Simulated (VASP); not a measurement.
# Interfaces in ZrC/BP/ZrC

Wanted: work functions of both faces and the states inside the barrier.

Calculated with VASP 6.6.1; PBE; plane waves and PAW (C, Zr_sv, P, B).

### Step 1. Set-up

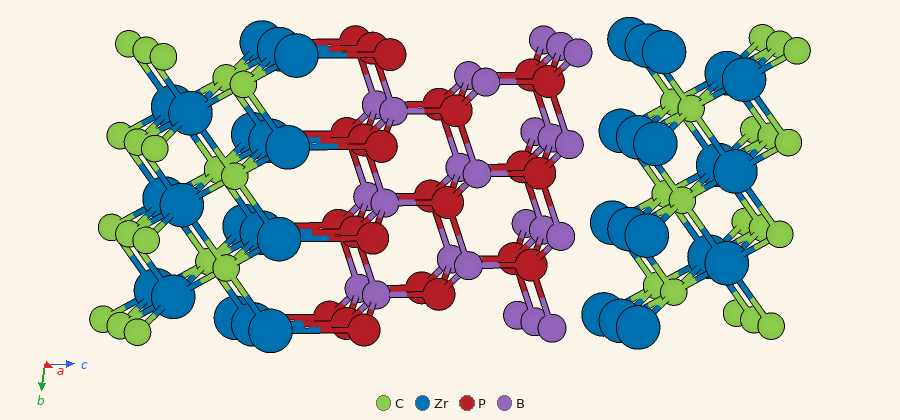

The starting structure, seen from the side, with the c axis across the page (carbon green, zirconium blue, phosphorus red, boron purple). 2×3×1 cells are drawn. Bonds to atoms that aren't drawn are left out. Some periodic images of atoms are drawn too.

The cell holds 14 atoms: 4 C, 4 Zr, 3 P and 3 B. Its edges and angles: a = 3.330 Å, b = 3.330 Å, c = 35.435 Å, α = 90.0°, β = 90.0°, γ = 120.0°. It derives from  (ZrC/BP/ZrC). Vacuum lies along c.

Coordinates:

```xyz
14
Lattice="3.3300 0.0000 0.0000 -1.6650 2.8839 0.0000 0.0000 0.0000 35.4345" Properties=species:S:1:pos:R:3
C     0.0000    0.0000    8.0000
C     1.6650    0.9613   10.7196
C     0.0000    1.9226   24.7149
C     0.0000    0.0000   27.4345
Zr    0.0000    1.9226    9.3598
Zr    0.0000    0.0000   12.0794
Zr    0.0000    0.0000   23.3551
Zr    1.6650    0.9613   26.0747
P     0.0000    0.0000   14.9494
P     0.0000    1.9226   17.5119
P     1.6650    0.9613   20.0745
B     0.0000    1.9226   15.5900
B     1.6650    0.9613   18.1526
B     0.0000    0.0000   20.7151
```

### Step 2. Relaxing the slab

All atoms relax at the fixed cell.

INCAR reads:

```
SYSTEM = Zr4B3P3C4
PREC = Normal
ENCUT = 400
EDIFF = 1E-05
NELM = 120
ISMEAR = -1
SIGMA = 0.1
LREAL = Auto
ALGO = Fast
GGA = PE
NBANDS = 58
LORBIT = 11
LWAVE = .FALSE.
LCHARG = .FALSE.
KPAR = 4
IBRION = 2
NSW = 60
ISIF = 2
EDIFFG = -0.03
POTIM = 0.4
MAXMIX = 40
IDIPOL = 3
LDIPOL = .TRUE.
DIPOL = 0.5 0.5 0.501
```

POSCAR reads:

```
Zr4B3P3C4
1.0
    3.3300000000      0.0000000000      0.0000000000
   -1.6650000000      2.8838645946      0.0000000000
    0.0000000000      0.0000000000     35.4345095304
C Zr P B
4 4 3 3
Direct
    0.0000000000      0.0000000000      0.2257686111
    0.6666666700      0.3333333300      0.3025183703
    0.3333333300      0.6666666700      0.6974816297
    0.0000000000      0.0000000000      0.7742313889
    0.3333333300      0.6666666700      0.2641434907
    0.0000000000      0.0000000000      0.3408932499
    0.0000000000      0.0000000000      0.6591067501
    0.6666666700      0.3333333300      0.7358565093
    0.0000000000      0.0000000000      0.4218877391
    0.3333333300      0.6666666700      0.4942056810
    0.6666666700      0.3333333300      0.5665236230
    0.3333333300      0.6666666700      0.4399672246
    0.6666666700      0.3333333300      0.5122851665
    0.0000000000      0.0000000000      0.5846031084
```

KPOINTS reads:

```
Automatic mesh
0
Gamma
9 9 1
0 0 0
```

PAW data sets: C, Zr_sv, P and B (PBE family, release 64).

Started as:

```sh
$ mpirun -np 4 vasp_std
```

Log:

```text
[banner, memory and clock lines left out]
running    4 mpi-ranks, on    1 nodes
 distrk:  each k-point on    1 cores,    4 groups
 distr:  one band on    1 cores,    1 groups

 POSCAR found type information on POSCAR C ZrP B
 POSCAR found :  4 types and      14 ions
 LDA part: xc-table for (Slater+PW92), standard interpolation
 POSCAR, INCAR and KPOINTS ok, starting setup
 FFT: planning ... GRIDC
 FFT: planning ... GRID_SOFT
 FFT: planning ... GRID
 WAVECAR not read
 entering main loop
       N       E                     dE             d eps       ncg     rms          rms(c)
DAV:   1     0.604040869901E+03    0.60404E+03   -0.37918E+04  1560   0.111E+03
DAV:   2    -0.492626008774E+02   -0.65330E+03   -0.63210E+03  1654   0.326E+02
DAV:   3    -0.113597789042E+03   -0.64335E+02   -0.63060E+02  2112   0.806E+01
DAV:   4    -0.119726591603E+03   -0.61288E+01   -0.61081E+01  2328   0.216E+01
DAV:   5    -0.120190711335E+03   -0.46412E+00   -0.46401E+00  2128   0.497E+00    0.373E+01
RMM:   6    -0.203392854052E+03   -0.83202E+02   -0.13158E+02  1665   0.233E+01    0.327E+01
RMM:   7    -0.282967039412E+03   -0.79574E+02   -0.15740E+02  1945   0.293E+01    0.282E+01
RMM:   8    -0.292531868095E+03   -0.95648E+01   -0.18799E+02  1988   0.259E+01    0.277E+01
RMM:   9    -0.131095362312E+03    0.16144E+03   -0.15097E+01  1620   0.983E+00    0.201E+01
RMM:  10    -0.108961233308E+03    0.22134E+02   -0.10057E+01  1752   0.670E+00    0.126E+01
RMM:  11    -0.118179560360E+03   -0.92183E+01   -0.75327E+00  1922   0.594E+00    0.161E+01
RMM:  12    -0.105652751796E+03    0.12527E+02   -0.23452E+00  1768   0.380E+00    0.793E+00
RMM:  13    -0.104549977666E+03    0.11028E+01   -0.18977E+00  1997   0.266E+00    0.506E+00
RMM:  14    -0.104545699598E+03    0.42781E-02   -0.61697E-01  2115   0.171E+00    0.435E+00
RMM:  15    -0.104391193029E+03    0.15451E+00   -0.44796E-01  1978   0.149E+00    0.289E+00
RMM:  16    -0.104350200770E+03    0.40992E-01   -0.16502E-01  1924   0.107E+00    0.319E+00
RMM:  17    -0.104296426837E+03    0.53774E-01   -0.17201E-01  2048   0.936E-01    0.299E+00
RMM:  18    -0.104234942475E+03    0.61484E-01   -0.36629E-02  2137   0.547E-01    0.237E+00
RMM:  19    -0.104286274816E+03   -0.51332E-01   -0.18427E-02  2173   0.348E-01    0.284E+00
RMM:  20    -0.104158554637E+03    0.12772E+00   -0.33645E-02  2025   0.430E-01    0.557E-01
RMM:  21    -0.104158137921E+03    0.41672E-03   -0.85597E-03  2208   0.244E-01    0.534E-01
RMM:  22    -0.104154682501E+03    0.34554E-02   -0.24117E-03  2163   0.148E-01    0.179E-01
RMM:  23    -0.104154908627E+03   -0.22613E-03   -0.10725E-03  2207   0.972E-02    0.162E-01
RMM:  24    -0.104154719128E+03    0.18950E-03   -0.70021E-04  2095   0.695E-02    0.726E-02
RMM:  25    -0.104154883640E+03   -0.16451E-03   -0.33670E-04  1965   0.515E-02    0.636E-02
RMM:  26    -0.104154986429E+03   -0.10279E-03   -0.20245E-04  1751   0.376E-02    0.478E-02
RMM:  27    -0.104155106782E+03   -0.12035E-03   -0.12332E-04  1665   0.309E-02    0.171E-02
RMM:  28    -0.104155149554E+03   -0.42772E-04   -0.76602E-05  1428   0.234E-02    0.223E-02
RMM:  29    -0.104155175843E+03   -0.26289E-04   -0.46070E-05  1257   0.192E-02    0.115E-02
RMM:  30    -0.104155194822E+03   -0.18979E-04   -0.26178E-05  1075   0.165E-02    0.766E-03
RMM:  31    -0.104155209318E+03   -0.14496E-04   -0.24517E-05  1077   0.151E-02    0.448E-03
RMM:  32    -0.104155215024E+03   -0.57059E-05   -0.14955E-05   926   0.131E-02
   1 F= -.10415522E+03 E0= -.10397459E+03  d E =-.104155E+03
 curvature:   0.00 expect dE= 0.000E+00 dE for cont linesearch  0.000E+00
 trial: gam= 0.00000 g(F)=  0.962E+00 g(S)=  0.000E+00 ort = 0.000E+00 (trialstep = 0.100E+01)
 search vector abs. value=  0.962E+00
 bond charge predicted
       N       E                     dE             d eps       ncg     rms          rms(c)
DAV:   1    -0.105193713285E+03   -0.10385E+01   -0.95278E+01  1448   0.445E+01    0.511E+00
RMM:   2    -0.105022570407E+03    0.17114E+00   -0.22611E+00  1556   0.669E+00    0.219E+00
RMM:   3    -0.105022150478E+03    0.41993E-03   -0.53166E-01  1872   0.259E+00    0.221E+00
RMM:   4    -0.104969381412E+03    0.52769E-01   -0.11836E-01  2013   0.112E+00    0.116E+00
RMM:   5    -0.105052046387E+03   -0.82665E-01   -0.43628E-02  2088   0.587E-01    0.256E+00
RMM:   6    -0.104966925940E+03    0.85120E-01   -0.30368E-02  2145   0.410E-01    0.102E+00
RMM:   7    -0.104965616027E+03    0.13099E-02   -0.14321E-02  2232   0.263E-01    0.956E-01
RMM:   8    -0.104955737500E+03    0.98785E-02   -0.47109E-03  2071   0.184E-01    0.189E-01
RMM:   9    -0.104956815391E+03   -0.10779E-02   -0.25915E-03  2166   0.129E-01    0.353E-01
RMM:  10    -0.104956663267E+03    0.15212E-03   -0.14849E-03  2157   0.103E-01    0.165E-01
RMM:  11    -0.104957234991E+03   -0.57172E-03   -0.68646E-04  2028   0.691E-02    0.137E-01
RMM:  12    -0.104957751987E+03   -0.51700E-03   -0.43355E-04  1888   0.531E-02    0.952E-02
RMM:  13    -0.104958492030E+03   -0.74004E-03   -0.43984E-04  1965   0.510E-02    0.326E-02
RMM:  14    -0.104958732410E+03   -0.24038E-03   -0.18026E-04  1708   0.344E-02    0.452E-02
RMM:  15    -0.104958793848E+03   -0.61438E-04   -0.13117E-04  1694   0.292E-02    0.301E-02
RMM:  16    -0.104958810407E+03   -0.16559E-04   -0.51471E-05  1294   0.196E-02    0.226E-02
RMM:  17    -0.104958810017E+03    0.38979E-06   -0.29898E-05  1074   0.154E-02
   2 F= -.10495881E+03 E0= -.10477254E+03  d E =-.803595E+00
[... from here on, the cycles between the ionic steps are left out ...]
   3 F= -.10591434E+03 E0= -.10579488E+03  d E =-.175912E+01
   4 F= -.10617582E+03 E0= -.10607142E+03  d E =-.261479E+00
   5 F= -.10617583E+03 E0= -.10607142E+03  d E =-.261491E+00
[...]
WARNING in EDDRMM: call to ZHEGV failed, returncode =   6  3     35
   6 F= -.10628267E+03 E0= -.10617143E+03  d E =-.106843E+00
   7 F= -.10630292E+03 E0= -.10618649E+03  d E =-.127095E+00
   8 F= -.10632773E+03 E0= -.10621143E+03  d E =-.248088E-01
   9 F= -.10632870E+03 E0= -.10621239E+03  d E =-.257761E-01
[...]
WARNING in EDDRMM: call to ZHEGV failed, returncode =   6  3     22
  10 F= -.10635493E+03 E0= -.10623963E+03  d E =-.262261E-01
[...]
WARNING in EDDRMM: call to ZHEGV failed, returncode =   6  3     19
  11 F= -.10640620E+03 E0= -.10629331E+03  d E =-.774984E-01
  12 F= -.10637667E+03 E0= -.10626623E+03  d E =-.479737E-01
[...]
WARNING in EDDRMM: call to ZHEGV failed, returncode =   6  3     20
  13 F= -.10641580E+03 E0= -.10630405E+03  d E =-.870967E-01
  14 F= -.10643705E+03 E0= -.10632642E+03  d E =-.212563E-01
  15 F= -.10646791E+03 E0= -.10635969E+03  d E =-.521181E-01
  16 F= -.10644875E+03 E0= -.10634447E+03  d E =-.329547E-01
  17 F= -.10647399E+03 E0= -.10636718E+03  d E =-.581894E-01
  18 F= -.10650151E+03 E0= -.10639464E+03  d E =-.275256E-01
[...]
WARNING in EDDRMM: call to ZHEGV failed, returncode =   6  3     27
  19 F= -.10651589E+03 E0= -.10640894E+03  d E =-.419081E-01
  20 F= -.10653514E+03 E0= -.10642760E+03  d E =-.192467E-01
  21 F= -.10654283E+03 E0= -.10643370E+03  d E =-.269370E-01
  22 F= -.10654471E+03 E0= -.10643615E+03  d E =-.288195E-01
[...]
WARNING in EDDRMM: call to ZHEGV failed, returncode =   6  3     27
  23 F= -.10654812E+03 E0= -.10644115E+03  d E =-.340453E-02
  24 F= -.10654820E+03 E0= -.10644102E+03  d E =-.348468E-02
  25 F= -.10654820E+03 E0= -.10644107E+03  d E =-.348499E-02
  26 F= -.10654881E+03 E0= -.10644193E+03  d E =-.607514E-03
  27 F= -.10654884E+03 E0= -.10644202E+03  d E =-.641425E-03
  28 F= -.10654940E+03 E0= -.10644240E+03  d E =-.559447E-03
  29 F= -.10654970E+03 E0= -.10644240E+03  d E =-.864913E-03
 curvature:  -3.91 expect dE=-0.950E-03 dE for cont linesearch -0.497E-06
 trial: gam= 0.67858 g(F)=  0.243E-03 g(S)=  0.000E+00 ort = 0.865E-05 (trialstep = 0.243E+01)
 search vector abs. value=  0.526E-03
 bond charge predicted
       N       E                     dE             d eps       ncg     rms          rms(c)
DAV:   1    -0.106549760734E+03   -0.59767E-04   -0.24515E-01  1392   0.203E+00    0.127E-01
RMM:   2    -0.106549859801E+03   -0.99067E-04   -0.40717E-03  1471   0.278E-01    0.533E-02
RMM:   3    -0.106549943657E+03   -0.83856E-04   -0.71247E-04  1753   0.898E-02    0.452E-02
RMM:   4    -0.106549982785E+03   -0.39128E-04   -0.13242E-04  1659   0.362E-02    0.304E-02
RMM:   5    -0.106550034188E+03   -0.51402E-04   -0.42666E-05  1133   0.173E-02    0.230E-02
RMM:   6    -0.106550052400E+03   -0.18212E-04   -0.13010E-05   956   0.105E-02    0.111E-02
RMM:   7    -0.106550062347E+03   -0.99472E-05   -0.13319E-05   886   0.908E-03
  30 F= -.10655006E+03 E0= -.10644263E+03  d E =-.357680E-03
 trial-energy change:   -0.000358  1 .order   -0.000336   -0.000607   -0.000066
 step:   2.7322(harm=  2.7322)  dis= 0.00635  next Energy=  -106.550045 (dE=-0.340E-03)
 reached required accuracy - stopping structural energy minimisation
```

Run time: 18 min. Hardware: 4 MPI ranks of AMD EPYC 7R43, shared host; peak memory 1.1 GiB; 72 min of CPU time.

Lines that name or quote the potential files are left out of all logs, and their timing lines are given in words.

OUTCAR, selected parts (step 2):

```text
ion  position               nearest neighbor table
   1  0.000  0.000  0.226-   5 2.35   5 2.35   5 2.35
   2  0.667  0.333  0.303-   5 2.35   6 2.35   5 2.35   6 2.35   6 2.35   5 2.35
   3  0.333  0.667  0.697-   8 2.35   7 2.35   8 2.35   7 2.35   7 2.35   8 2.35
   4  0.000  0.000  0.774-   8 2.35   8 2.35   8 2.35
   5  0.333  0.667  0.264-   2 2.35   1 2.35   2 2.35   1 2.35   1 2.35   2 2.35   6 3.33   6 3.33
                             6 3.33
   6  0.000  0.000  0.341-   2 2.35   2 2.35   2 2.35   9 2.87   5 3.33   5 3.33   5 3.33
   7  0.000  0.000  0.659-   3 2.35   3 2.35   3 2.35  14 2.64   8 3.33   8 3.33   8 3.33
   8  0.667  0.333  0.736-   3 2.35   4 2.35   3 2.35   4 2.35   4 2.35   3 2.35   7 3.33   7 3.33
                             7 3.33
   9  0.000  0.000  0.422-  12 2.03  12 2.03  12 2.03   6 2.87
  10  0.333  0.667  0.494-  12 1.92  13 2.03  13 2.03  13 2.03
  11  0.667  0.333  0.567-  13 1.92  14 2.03  14 2.03  14 2.03
  12  0.333  0.667  0.440-  10 1.92   9 2.03   9 2.03   9 2.03
  13  0.667  0.333  0.512-  11 1.92  10 2.03  10 2.03  10 2.03
  14  0.000  0.000  0.585-  11 2.03  11 2.03  11 2.03   7 2.64

  LATTYP: Found a hexagonal cell.
 ALAT       =     3.3300000000
 C/A-ratio  =    10.6409938530

 Subroutine GETGRP returns: Found  6 space group operations
 (whereof  6 operations were pure point group operations)

The static configuration has the point symmetry C_3v.

 Found     12 irreducible k-points:

   k-points           NKPTS =     12   k-points in BZ     NKDIM =     12   number of bands    NBANDS=     58

   dimension x,y,z NGX =    16 NGY =   16 NGZ =  180
   dimension x,y,z NGXF=    32 NGYF=   32 NGZF=  360

   ENCUT  =  400.0 eV  29.40 Ry    5.42 a.u.   5.43  5.43 57.78*2*pi/ulx,y,z

   NELECT =      88.0000    total number of electrons

 k-points in reciprocal lattice and weights: Automatic mesh
   0.00000000  0.00000000  0.00000000       0.012
   0.11111111 -0.00000000  0.00000000       0.074
   0.22222222  0.00000000  0.00000000       0.074
   0.33333333  0.00000000  0.00000000       0.074
   0.44444444  0.00000000  0.00000000       0.074
   0.11111111  0.11111111  0.00000000       0.074
   0.22222222  0.11111111  0.00000000       0.148
   0.33333333  0.11111111  0.00000000       0.148
   0.44444444  0.11111111  0.00000000       0.074
   0.22222222  0.22222222  0.00000000       0.074
   0.33333333  0.22222222  0.00000000       0.148
   0.33333333  0.33333333  0.00000000       0.025

 dipolmoment           0.000000      0.000000      0.001806 electrons x Angstroem

 average (electrostatic) potential at core
       1 -51.7131       2 -52.3328       3 -52.1347       4 -51.7512       5 -80.5817
       6 -81.6268       7 -81.3725       8 -80.5891       9 -86.7652      10 -87.2774
      11 -87.4845      12 -31.0564      13 -31.1782      14 -30.5524

 E-fermi :   1.5519

 k-point     1 :       0.0000    0.0000    0.0000
  band No.  band energies     occupation
    ...
     40       0.1500      2.00000
     41       0.2825      1.99999
     42       0.2826      1.99999
     43       0.9401      1.99560
     44       0.9401      1.99560
     45       2.0794      0.01018
     46       3.7080      0.00000
     47       3.7081      0.00000
     48       3.8966      0.00000
     49       3.8967      0.00000
    ...

 k-point     2 :       0.1111   -0.0000    0.0000
  band No.  band energies     occupation
    ...
     40       0.2391      2.00000
     41       0.3330      1.99999
     42       0.3445      1.99999
     43       0.4269      1.99997
     44       0.7002      1.99960
     45       2.0083      0.02061
     46       3.3135      0.00000
     47       3.5194      0.00000
     48       3.6270      0.00000
     49       3.8265      0.00000
    ...

 k-point     3 :       0.2222    0.0000    0.0000
  band No.  band energies     occupation
    ...
     41       0.5983      1.99986
     42       0.6581      1.99974
     43       0.7862      1.99905
     44       0.8795      1.99760
     45       1.5631      0.94360
     46       2.6585      0.00003
     47       2.9244      0.00000
     48       3.7264      0.00000
     49       3.7737      0.00000
     50       3.9461      0.00000
    ...

  Total        6.1235517      6.1235517     -0.9359236      0.0000000     -0.0000000     -0.0000000
  in kB       28.8315803     28.8315803     -4.4066184      0.0000000     -0.0000000     -0.0000000
  external PRESSURE =      17.7521807 kB  Pullay stress =       0.0000000 kB

  energy-cutoff  :      400.00
  volume of cell :      340.29
      direct lattice vectors                 reciprocal lattice vectors
     3.330000000  0.000000000  0.000000000     0.300300300  0.173378459  0.000000000
    -1.665000000  2.883864595  0.000000000     0.000000000  0.346756918  0.000000000
     0.000000000  0.000000000 35.434509530     0.000000000  0.000000000  0.028221076

 POSITION                                       TOTAL-FORCE (eV/Angst)
 -----------------------------------------------------------------------------------
      0.00000      0.00000      8.65461         0.000000     -0.000000     -0.001983
      1.66500      0.96129     11.24653         0.000000     -0.000000      0.029244
     -0.00000      1.92258     24.14778        -0.000000      0.000000     -0.007880
     -0.00000      0.00000     26.74283        -0.000000     -0.000000     -0.004663
     -0.00000      1.92258      9.46906         0.000000      0.000000     -0.010115
     -1.66500      2.88386     12.19856         0.000000     -0.000000      0.019010
      3.33000      0.00000     23.18537         0.000000     -0.000000     -0.004005
      1.66500      0.96129     25.91466         0.000000     -0.000000      0.012142
     -1.66500      2.88386     14.93760         0.000000      0.000000     -0.015246
     -0.00000      1.92258     17.57165         0.000000     -0.000000      0.024879
      1.66500      0.96129     20.22527        -0.000000      0.000000     -0.009311
     -0.00000      1.92258     15.57122         0.000000     -0.000000     -0.014187
      1.66500      0.96129     18.16887         0.000000     -0.000000     -0.015503
      0.00000      0.00000     20.69754         0.000000     -0.000000     -0.002384
 -----------------------------------------------------------------------------------
    total drift:                               -0.000011     -0.000009      0.018092

  FREE ENERGIE OF THE ION-ELECTRON SYSTEM (eV)
  ---------------------------------------------------
  free  energy   TOTEN  =      -106.5500623468 eV

  energy  without entropy=     -106.3352057758  energy(sigma->0) =     -106.44263406

 reached required accuracy - stopping structural energy minimisation

 vacuum level on the upper side and lower side of the slab         7.494         7.469

 total charge
# of ion       s       p       d       tot
------------------------------------------
    1        0.958   1.435   0.000   2.393
    2        0.901   1.506   0.000   2.407
    3        0.900   1.508   0.000   2.408
    4        0.958   1.429   0.000   2.387
    5        2.189   6.026   1.841  10.056
    6        2.214   6.007   1.796  10.017
    7        2.216   6.006   1.807  10.029
    8        2.189   6.024   1.830  10.042
    9        1.004   1.527   0.000   2.531
   10        0.999   1.522   0.000   2.521
   11        0.991   1.498   0.000   2.489
   12        0.657   1.150   0.000   1.808
   13        0.665   1.148   0.000   1.813
   14        0.666   1.194   0.000   1.860
--------------------------------------------------
tot         17.507  37.980   7.274  62.762

[... 3 further parts left out ...]
```

CONTCAR:

```
Zr4B3P3C4
   1.00000000000000
     3.3300000000000001    0.0000000000000000    0.0000000000000000
    -1.6650000000000000    2.8838645945999999    0.0000000000000000
     0.0000000000000000    0.0000000000000000   35.4345095303999997
  C               Zr              P               B
     4     4     3     3
Direct
     0.0000000000000000    0.0000000000000000    0.2442423221374279
     0.6666666699999979    0.3333333300000021    0.3173891737522748
     0.3333333300000021    0.6666666699999979    0.6814764092125638
     0.0000000000000000    0.0000000000000000    0.7547115174550938
     0.3333333300000021    0.6666666699999979    0.2672271869088918
     0.0000000000000000    1.0000000000000000    0.3442564357981918
     1.0000000000000000    0.0000000000000000    0.6543161877590012
     0.6666666699999979    0.3333333300000021    0.7313394888788420
     0.0000000000000000    1.0000000000000000    0.4215552284411618
     0.3333333300000021    0.6666666699999979    0.4958910163940906
     0.6666666699999979    0.3333333300000021    0.5707789405692502
     0.3333333300000021    0.6666666699999979    0.4394366859611645
     0.6666666699999979    0.3333333300000021    0.5127450325731702
     0.0000000000000000    0.0000000000000000    0.5841069167588744
```

The run keeps the 6 symmetry operations of its start, so it cannot find a distortion of lower symmetry.

(Continued in part 2 of 3.)

[Lines on the potential files, build, host, timing and source positions are cut from VASP's logs without a mark.]

[Logs are printed without paths, hosts, clocks, repeated set-up lines and the standing remarks that a program may print on its own settings, such as how far it seeks lower states.]

[Hosts, paths, dates, database ids (printed as entryN), source tags and the programs' standing remarks are cut or masked in the printed files.]

[Runs that stopped without an error message from VASP are left out.]

[In band tables of VASP the shares of atoms and orbitals are scaled to a sum of 1 inside the atoms' spheres.]
